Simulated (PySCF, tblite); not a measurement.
# C₂H₇As: metal-cation adducts

What do calculations give for the metal-cation adducts of C₂H₇As (`C[AsH]C`)?

Programs: tblite 0.8.0 and PySCF 2.14.0, with routines of our own; each step states its level. All values are computed. Atoms count from 0.

## Step 1: The starting structure

10 atoms, charge 0, multiplicity 1; geometry from: start built from the parent or by distance geometry.

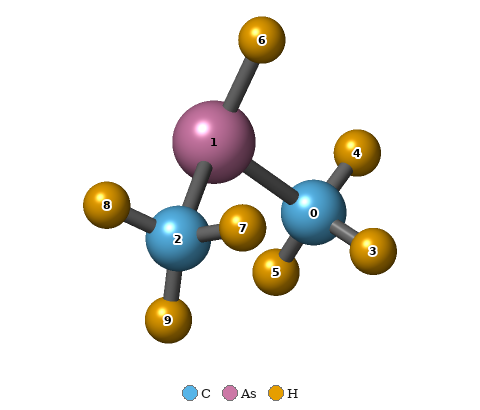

The starting geometry (carbon blue, arsenic pink, hydrogen amber).

## Step 2: Geometry optimisation with GFN2-xTB

The job: settings as JSON, then the geometry in Å.

```
{"job": {"kind": "relax", "xc": "GFN2-xTB", "basis": "xTB"}, "charge": 0, "multiplicity": 1}
C     -1.592300    -0.228800     0.241500
As    -0.005100     0.896500     0.335900
C      1.616100    -0.228200    -0.033300
H     -1.476500    -0.883500    -0.652500
H     -2.485300     0.401900     0.043200
H     -1.707100    -0.857900     1.128100
H     -0.039700     2.025100    -0.742500
H      1.696300    -0.282200    -1.142900
H      2.470800     0.372900     0.315900
H      1.540700    -1.206500     0.461500
```

Command:

```sh
OMP_NUM_THREADS=1 python redox_run.py task.json out
```

One launch serves the whole session: the jobs run in the order shown.

Standard output:

```text
step      E/eV     max force
  0    -276.76817    3.045
  1    -276.99117    2.100
  2    -277.20925    1.148
  3    -277.28822    0.897
  4    -277.32934    0.749
  5    -277.35941    0.512
  6    -277.38571    0.525
  7    -277.40305    0.403
  8    -277.42036    0.401
  9    -277.43256    0.332
 10    -277.44291    0.318
 11    -277.44927    0.266
 12    -277.45513    0.276
 13    -277.46185    0.301
 14    -277.46787    0.296
 15    -277.47174    0.165
 16    -277.47343    0.109
 17    -277.47448    0.106
 18    -277.47587    0.141
 19    -277.47762    0.136
 20    -277.47955    0.141
 21    -277.48156    0.127
 22    -277.48394    0.162
 23    -277.48668    0.183
 24    -277.48948    0.170
 25    -277.49183    0.171
 26    -277.49321    0.094
 27    -277.49384    0.090
 28    -277.49429    0.079
 29    -277.49488    0.082
 30    -277.49568    0.105
 31    -277.49653    0.103
 32    -277.49709    0.056
 33    -277.49735    0.035
 34    -277.49754    0.040
 35    -277.49786    0.068
 36    -277.49843    0.090
 37    -277.49931    0.094
 38    -277.50035    0.090
 39    -277.50144    0.081
 40    -277.50265    0.116
 41    -277.50403    0.127
 42    -277.50543    0.125
 43    -277.50654    0.084
 44    -277.50729    0.069
 45    -277.50800    0.096
 46    -277.50846    0.109
 47    -277.50982    0.135
 48    -277.51074    0.107
 49    -277.51156    0.058
 50    -277.51168    0.057
 51    -277.51207    0.044
 52    -277.51229    0.035
 53    -277.51245    0.029
 54    -277.51255    0.026
 55    -277.51263    0.034
 56    -277.51269    0.032
 57    -277.51273    0.017
 58    -277.51274    0.007
```

Step by step: (not every step is listed)

| step | energy from step 0 (eV) | largest force (eV/Å) |
| --- | --- | --- |
| 0 | 0.0000 | 3.0453 |
| 1 | -0.2230 | 2.0999 |
| 2 | -0.4411 | 1.1475 |
| 3 | -0.5201 | 0.8974 |
| 4 | -0.5612 | 0.7493 |
| 5 | -0.5912 | 0.5123 |
| 6 | -0.6175 | 0.5254 |
| 7 | -0.6349 | 0.4031 |
| 8 | -0.6522 | 0.4012 |
| 12 | -0.6870 | 0.2762 |
| 16 | -0.7053 | 0.1089 |
| 20 | -0.7114 | 0.1415 |
| 24 | -0.7213 | 0.1696 |
| 28 | -0.7261 | 0.0785 |
| 32 | -0.7289 | 0.0564 |
| 36 | -0.7303 | 0.0900 |
| 40 | -0.7345 | 0.1162 |
| 44 | -0.7391 | 0.0687 |
| 48 | -0.7426 | 0.1071 |
| 52 | -0.7441 | 0.0351 |
| 53 | -0.7443 | 0.0292 |
| 54 | -0.7444 | 0.0263 |
| 55 | -0.7445 | 0.0344 |
| 56 | -0.7445 | 0.0323 |
| 57 | -0.7446 | 0.0173 |
| 58 | -0.7446 | 0.0073 |

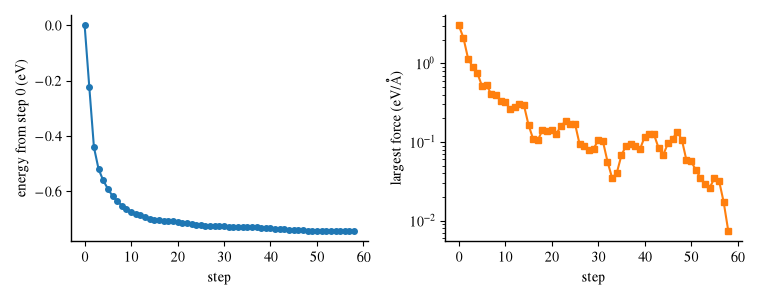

Energy and largest force along the relaxation.

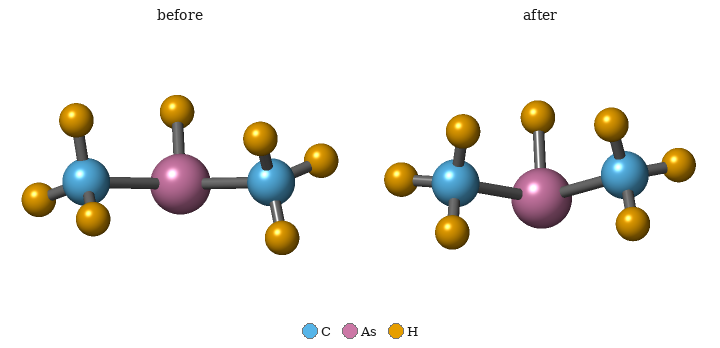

The geometry before (left) and after (right).

Close pairs (by a distance rule), those that changed most:

| bond | before (Å) | after (Å) | change (Å) |
| --- | --- | --- | --- |
| As1–H6 | 1.561 | 1.509 | -0.053 |
| As1–C2 | 2.007 | 1.974 | -0.034 |
| C0–H3 | 1.114 | 1.089 | -0.026 |
| C0–As1 | 1.948 | 1.973 | +0.025 |
| C2–H7 | 1.114 | 1.089 | -0.025 |
| C0–H4 | 1.111 | 1.089 | -0.022 |
| C2–H8 | 1.102 | 1.089 | -0.013 |
| C2–H9 | 1.099 | 1.090 | -0.009 |

The final coordinates are the input of the step that follows.

## Step 3: Harmonic vibrations with GFN2-xTB

The job: settings as JSON, then the geometry in Å.

```
{"job": {"kind": "ir", "xc": "GFN2-xTB", "basis": "xTB"}, "charge": 0, "multiplicity": 1}
C     -1.469329    -0.180551     0.121569
As     0.019595     1.016201     0.616194
C      1.479355    -0.171607     0.021579
H     -1.315151    -0.623341    -0.860894
H     -2.412125     0.364273     0.118284
H     -1.547424    -0.981875     0.856713
H     -0.026404     1.794651    -0.675528
H      1.269379    -0.602289    -0.956034
H      2.419690     0.375296    -0.028266
H      1.600179    -0.981449     0.741327
```

Standard output:

```text
mode    cm-1     km/mol
  1     149.9      0.00
  2     160.7      0.01
  3     228.4      0.46
  4     569.0     43.66
  5     572.8     80.69
  6     654.9      0.74
  7     675.3      7.11
  8     769.2      6.42
  9     855.8     71.21
 10     892.2    102.05
 11     892.5     58.74
 12    1307.7      0.55
 13    1318.1      2.98
 14    1454.5      0.27
 15    1462.8      0.51
 16    1464.0      3.76
 17    1469.6      1.36
 18    1885.9    831.69
 19    2978.9      1.28
 20    2982.4     81.20
 21    2986.4      3.22
 22    2990.3     40.07
 23    2995.7     48.93
 24    2999.2     24.22
ZPE 207.648  H(298)-E 224.659  G(298)-E 132.414 kJ/mol  S 309.39 J/(mol K)
```

The strongest bands and the atoms that carry them (share of the mass-weighted mode):

| cm⁻¹ | km/mol | atoms |
| --- | --- | --- |
| 569 | 43.7 | C2 38 %, C0 28 %, As1 15 % |
| 573 | 80.7 | C0 37 %, C2 27 %, As1 19 % |
| 856 | 71.2 | H8 20 %, H4 20 %, H7 17 %, H3 17 % |
| 892 | 102.0 | H6 34 %, H9 25 %, C2 14 %, H7 13 % |
| 892 | 58.7 | H6 37 %, H5 24 %, C0 14 %, H3 13 % |
| 1886 | 831.7 | H6 99 % |
| 2982 | 81.2 | H9 55 %, H5 37 % |
| 2996 | 48.9 | H8 48 %, H4 39 % |

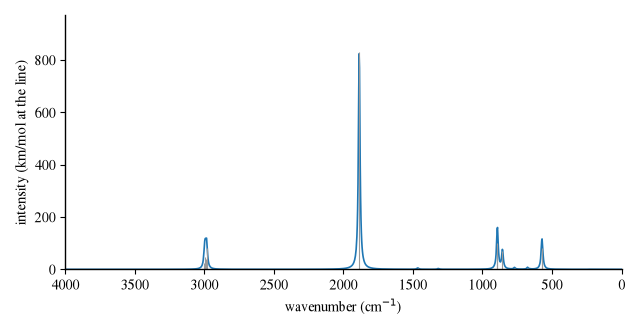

The infrared spectrum from these modes, unscaled. Lines are broadened to a width of 14 cm⁻¹ (Lorentzian).

## Step 4: Geometry optimisation at PBE0-D3(BJ)/def2-SVP

Settings changed since step 3:

```diff
@@ -1,2 +1,2 @@
-{"job": {"kind": "ir", "xc": "GFN2-xTB", "basis": "xTB"}, "charge": 0, "multiplicity": 1}
+{"job": {"xc": "PBE0", "basis": "def2-SVP", "d3": "d3bj", "grid": 1, "kind": "geom"}, "charge": 0, "multiplicity": 1}
 C     -1.469329    -0.180551     0.121569
```

Standard output:

```text
step   0  E = -2315.59151539  max force = 0.006730
step   1  E = -2315.59216831  max force = 0.002393
step   2  E = -2315.59220489  max force = 0.000255
step   3  E = -2315.59220750  max force = 0.000088
optimisation converged
```

Wall time 18 s (1 thread of Arm Neoverse N1, shared host).

Relaxation path:

| step | energy from step 0 (eV) | largest force component (eV/Å) |
| --- | --- | --- |
| 0 | 0.0000 | 0.3461 |
| 1 | -0.0178 | 0.1231 |
| 2 | -0.0188 | 0.0131 |
| 3 | -0.0188 | 0.0045 |

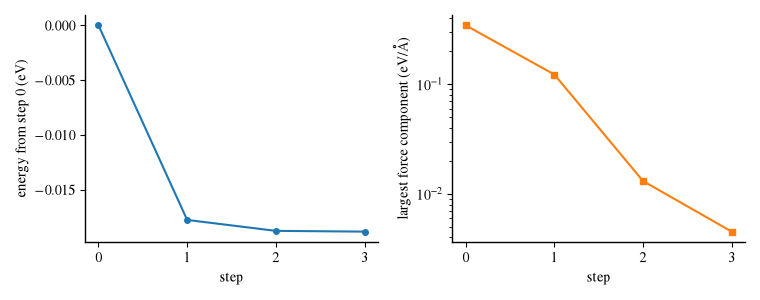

Energy and force, step by step.

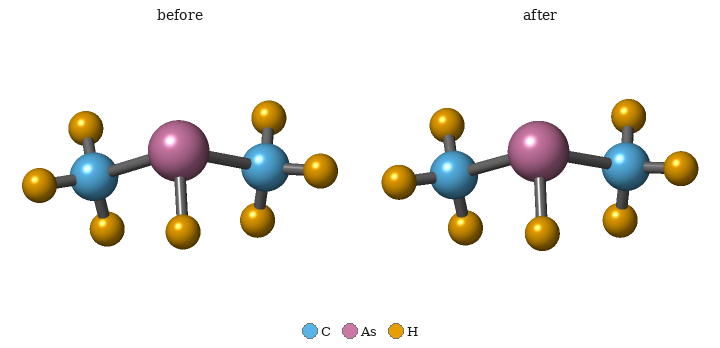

The geometry before (left) and after (right).

Close pairs (by a distance rule), those that changed most:

| bond | before (Å) | after (Å) | change (Å) |
| --- | --- | --- | --- |
| As1–H6 | 1.509 | 1.529 | +0.020 |
| C0–H4 | 1.089 | 1.099 | +0.011 |
| C0–H3 | 1.089 | 1.099 | +0.010 |
| C2–H8 | 1.089 | 1.099 | +0.010 |
| C2–H7 | 1.089 | 1.099 | +0.010 |
| C2–H9 | 1.090 | 1.100 | +0.010 |
| C0–H5 | 1.090 | 1.100 | +0.010 |
| As1–C2 | 1.974 | 1.969 | -0.004 |

The final coordinates are the input of the step that follows.

| at the end point | value |
| --- | --- |
| point group (found at 0.08 Å tolerance) | Cs |
| rotational constants (GHz, main isotopes) | 10.769, 6.443, 4.418 |
| dipole moment (D) | 1.07 |

## Step 5: Single point (C₂H₇As): wB97X-D3(BJ)/def2-TZVP

Geometry: PBE0-D3(BJ)/def2-SVP.

The job: settings as JSON, then the geometry in Å.

```
{"job": {"kind": "sp", "xc": "wB97X", "basis": "def2-TZVP", "d3": "d3bj", "grid": 2}, "charge": 0, "multiplicity": 1}
C     -1.477168    -0.172228     0.114874
As     0.024183     1.012190     0.585300
C      1.483225    -0.187854     0.029309
H     -1.356935    -0.619974    -0.881666
H     -2.416119     0.398915     0.144709
H     -1.541018    -0.974320     0.864642
H     -0.009486     1.806557    -0.720201
H      1.302366    -0.631877    -0.959690
H      2.428290     0.373487     0.007131
H      1.580935    -0.992286     0.772891
```

Standard output:

```text
coarse grid: 35000 points
cycle   1  E = -2316.3054288889  dE = -7.794e-01  |g| = 3.887e-01  |ddm| = 2.377e+00
cycle   2  E = -2316.3161413220  dE = -1.071e-02  |g| = 3.058e-01  |ddm| = 3.225e-01
cycle   3  E = -2316.3230143199  dE = -6.873e-03  |g| = 2.587e-02  |ddm| = 1.361e-01
cycle   4  E = -2316.3232177569  dE = -2.034e-04  |g| = 6.522e-03  |ddm| = 3.793e-02
cycle   5  E = -2316.3232355457  dE = -1.779e-05  |g| = 1.577e-03  |ddm| = 1.222e-02
cycle   6  E = -2316.3232369732  dE = -1.427e-06  |g| = 4.682e-04  |ddm| = 4.638e-03
final grid: 73096 points
cycle   7  E = -2316.3232523282  dE = -1.033e-07  |g| = 3.097e-04  |ddm| = 1.529e-03
cycle   8  E = -2316.3232523477  dE = -1.945e-08  |g| = 2.396e-04  |ddm| = 5.703e-04
cycle   9  E = -2316.3232523622  dE = -1.453e-08  |g| = 2.854e-05  |ddm| = 1.915e-04
cycle  10  E = -2316.3232523630  dE = -8.486e-10  |g| = 1.675e-05  |ddm| = 1.645e-04
converged SCF energy = -2316.3232523630
```

Run time: 9.1 s. Hardware: 1 thread of Arm Neoverse N1, shared host; peak memory 0.59 GiB.

## Step 6: Geometry optimisation with GFN2-xTB

This step treats C₂H₇AgAs+, `C[AsH]C.[Ag+]`.

The job: settings as JSON, then the geometry in Å.

```
{"job": {"kind": "relax", "xc": "GFN2-xTB", "basis": "xTB"}, "charge": 1, "multiplicity": 1}
C     -1.460900    -0.178300     0.109600
As     0.013500     1.020800     0.562300
C      1.500700    -0.195500     0.032500
H     -1.359400    -0.605400    -0.902300
H     -2.419300     0.395100     0.156000
H     -1.552000    -0.976000     0.855900
H     -0.009100     1.812400    -0.731200
H      1.313800    -0.622900    -0.954700
H      2.437300     0.366600     0.005900
H      1.571600    -0.995000     0.778200
Ag     0.246100     2.478400     2.917300
```

Standard output:

```text
step      E/eV     max force
  0    -372.46667    1.170
  1    -372.51088    0.874
  2    -372.55046    0.831
  3    -372.58369    0.762
  4    -372.63992    0.954
  5    -372.67510    0.734
  6    -372.69243    0.264
  7    -372.69907    0.213
  8    -372.70139    0.158
  9    -372.70344    0.173
 10    -372.70489    0.131
 11    -372.70584    0.070
 12    -372.70634    0.074
 13    -372.70680    0.071
 14    -372.70745    0.095
 15    -372.70836    0.113
 16    -372.70921    0.101
 17    -372.70967    0.059
 18    -372.70987    0.043
 19    -372.71004    0.042
 20    -372.71031    0.075
 21    -372.71070    0.094
 22    -372.71111    0.071
 23    -372.71136    0.040
 24    -372.71152    0.038
 25    -372.71166    0.050
 26    -372.71183    0.055
 27    -372.71198    0.037
 28    -372.71208    0.022
 29    -372.71215    0.023
 30    -372.71220    0.028
 31    -372.71224    0.022
 32    -372.71225    0.010
```

The steps of the relaxation:

| step | energy from step 0 (eV) | largest force (eV/Å) |
| --- | --- | --- |
| 0 | 0.0000 | 1.1700 |
| 1 | -0.0442 | 0.8743 |
| 2 | -0.0838 | 0.8310 |
| 3 | -0.1170 | 0.7622 |
| 4 | -0.1732 | 0.9536 |
| 5 | -0.2084 | 0.7342 |
| 6 | -0.2258 | 0.2642 |
| 7 | -0.2324 | 0.2133 |
| 8 | -0.2347 | 0.1579 |
| 9 | -0.2368 | 0.1727 |
| 10 | -0.2382 | 0.1308 |
| 11 | -0.2392 | 0.0705 |
| 12 | -0.2397 | 0.0740 |
| 13 | -0.2401 | 0.0707 |
| 14 | -0.2408 | 0.0952 |
| 15 | -0.2417 | 0.1131 |
| 16 | -0.2425 | 0.1007 |
| 17 | -0.2430 | 0.0589 |
| 18 | -0.2432 | 0.0429 |
| 19 | -0.2434 | 0.0423 |
| 20 | -0.2436 | 0.0753 |
| 21 | -0.2440 | 0.0936 |
| 22 | -0.2444 | 0.0705 |
| 23 | -0.2447 | 0.0399 |
| 24 | -0.2448 | 0.0378 |
| 25 | -0.2450 | 0.0504 |
| 26 | -0.2452 | 0.0551 |
| 27 | -0.2453 | 0.0370 |
| 28 | -0.2454 | 0.0222 |
| 29 | -0.2455 | 0.0226 |
| 30 | -0.2455 | 0.0281 |
| 31 | -0.2456 | 0.0216 |
| 32 | -0.2456 | 0.0099 |

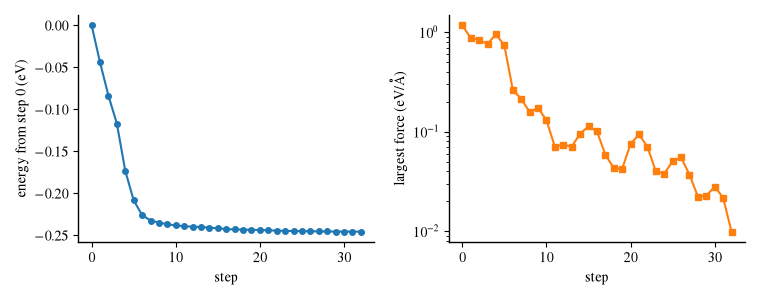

Energy and force, step by step.

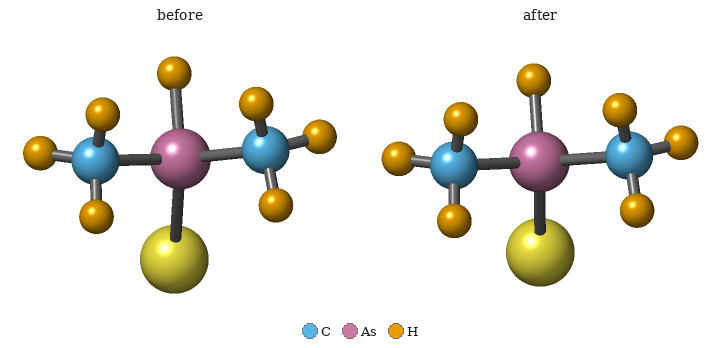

Before and after, at one scale.

Distances of close pairs at the start and the end, largest changes first:

| bond | before (Å) | after (Å) | change (Å) |
| --- | --- | --- | --- |
| As1–Ag10 | 2.779 | 2.503 | -0.276 |
| As1–C2 | 1.993 | 1.954 | -0.039 |
| As1–H6 | 1.517 | 1.483 | -0.034 |
| C0–H4 | 1.118 | 1.092 | -0.026 |
| C0–H3 | 1.103 | 1.095 | -0.008 |
| C2–H7 | 1.092 | 1.095 | +0.003 |
| C0–H5 | 1.096 | 1.094 | -0.002 |
| C2–H9 | 1.096 | 1.094 | -0.002 |

The end geometry stands in the next job.

## Step 7: Harmonic vibrations with GFN2-xTB

The job: settings as JSON, then the geometry in Å.

```
{"job": {"kind": "ir", "xc": "GFN2-xTB", "basis": "xTB"}, "charge": 1, "multiplicity": 1}
C     -1.508608    -0.144357     0.151697
As     0.043812     0.981609     0.525641
C      1.538220    -0.181908     0.046466
H     -1.408368    -0.576644    -0.849597
H     -2.432303     0.435995     0.205165
H     -1.559081    -0.954353     0.885119
H      0.013411     1.875443    -0.656998
H      1.358651    -0.612106    -0.944324
H      2.477074     0.375587     0.035104
H      1.619469    -0.992562     0.776147
Ag     0.139853     2.293569     2.655128
```

Standard output:

```text
mode    cm-1     km/mol
  1      91.3      1.39
  2     114.5      2.82
  3     155.0      0.01
  4     162.5      0.43
  5     170.8      0.29
  6     215.5      0.59
  7     578.4     26.65
  8     593.3     34.15
  9     635.2      0.04
 10     668.7     26.06
 11     766.3      8.48
 12     845.9    199.39
 13     868.3    104.62
 14     875.5     33.21
 15    1284.6     13.10
 16    1290.9      5.96
 17    1378.8      4.82
 18    1389.4     20.36
 19    1391.4      7.86
 20    1398.3      8.27
 21    2041.9    306.87
 22    2923.6      1.91
 23    2926.4      1.02
 24    2942.4      2.02
 25    2944.1      2.92
 26    2960.8      0.13
 27    2966.4      1.91
ZPE 206.836  H(298)-E 229.336  G(298)-E 118.700 kJ/mol  S 371.07 J/(mol K)
```

Which atoms move in the most intense modes:

| cm⁻¹ | km/mol | atoms |
| --- | --- | --- |
| 578 | 26.6 | C0 34 %, C2 33 %, As1 14 % |
| 593 | 34.1 | C2 29 %, C0 27 %, As1 20 % |
| 669 | 26.1 | H6 68 % |
| 846 | 199.4 | H3 22 %, H7 22 %, H4 11 %, H8 10 % |
| 868 | 104.6 | H6 17 %, H9 16 %, H8 15 %, H4 15 % |
| 876 | 33.2 | H6 35 %, H5 15 %, H9 13 % |
| 1389 | 20.4 | H3 26 %, H7 25 %, H8 14 %, H4 13 % |
| 2042 | 306.9 | H6 99 % |

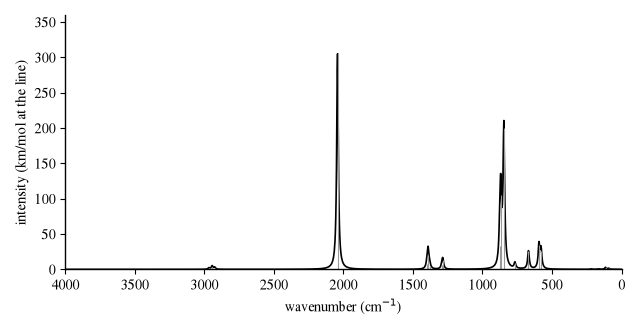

The infrared spectrum from these modes, unscaled. Lines are broadened to a width of 14 cm⁻¹ (Lorentzian).

## Step 8: Relaxing the molecule at PBE0-D3(BJ)/def2-SVP

This step treats C₂H₇AgAs+, `C[AsH]C.[Ag+]`.

Settings changed since step 7:

```diff
@@ -1,2 +1,2 @@
-{"job": {"kind": "ir", "xc": "GFN2-xTB", "basis": "xTB"}, "charge": 1, "multiplicity": 1}
+{"job": {"xc": "PBE0", "basis": "def2-SVP", "d3": "d3bj", "grid": 1, "kind": "geom"}, "charge": 1, "multiplicity": 1}
 C     -1.508608    -0.144357     0.151697
```

Standard output:

```text
step   0  E = -2462.33603281  max force = 0.016942
step   1  E = -2462.33581743  max force = 0.014678
step   2  E = -2462.33778172  max force = 0.003648
step   3  E = -2462.33799721  max force = 0.000972
step   4  E = -2462.33801686  max force = 0.000806
step   5  E = -2462.33799033  max force = 0.000475
step   6  E = -2462.33800670  max force = 0.000440
step   7  E = -2462.33801101  max force = 0.000405
step   8  E = -2462.33800938  max force = 0.000449
optimisation converged
```

Wall time 1.8 min (1 thread of Arm Neoverse N1, shared host); peak memory 0.6 GiB.

Along the way: (the energy doesn't fall at every step)

| step | energy from step 0 (eV) | largest force component (eV/Å) |
| --- | --- | --- |
| 0 | 0.0000 | 0.8712 |
| 1 | 0.0059 | 0.7548 |
| 2 | -0.0476 | 0.1876 |
| 3 | -0.0535 | 0.0500 |
| 4 | -0.0540 | 0.0414 |
| 5 | -0.0533 | 0.0244 |
| 6 | -0.0537 | 0.0226 |
| 7 | -0.0538 | 0.0208 |
| 8 | -0.0538 | 0.0231 |

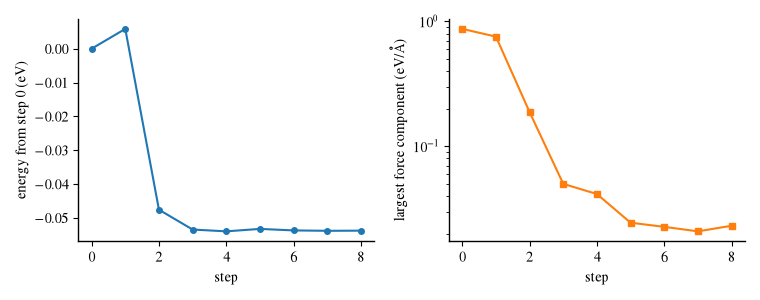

Energy and largest force along the relaxation.

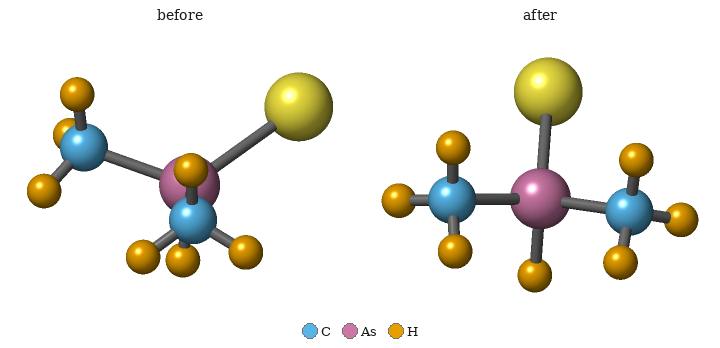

Before and after, at one scale.

Close pairs (by a distance rule), those that changed most:

| bond | before (Å) | after (Å) | change (Å) |
| --- | --- | --- | --- |
| As1–H6 | 1.483 | 1.507 | +0.024 |
| C0–As1 | 1.954 | 1.930 | -0.024 |
| As1–C2 | 1.954 | 1.932 | -0.022 |
| As1–Ag10 | 2.503 | 2.486 | -0.017 |
| C2–H8 | 1.092 | 1.098 | +0.006 |
| C0–H4 | 1.092 | 1.098 | +0.006 |
| C2–H9 | 1.094 | 1.098 | +0.004 |
| C0–H5 | 1.094 | 1.098 | +0.004 |

The end geometry stands in the next job.

| at the end point | value |
| --- | --- |
| point group (found at 0.08 Å tolerance) | Cs |
| rotational constants (GHz, main isotopes) | 5.305, 1.141, 1.002 |

[end of part 1 of 3]
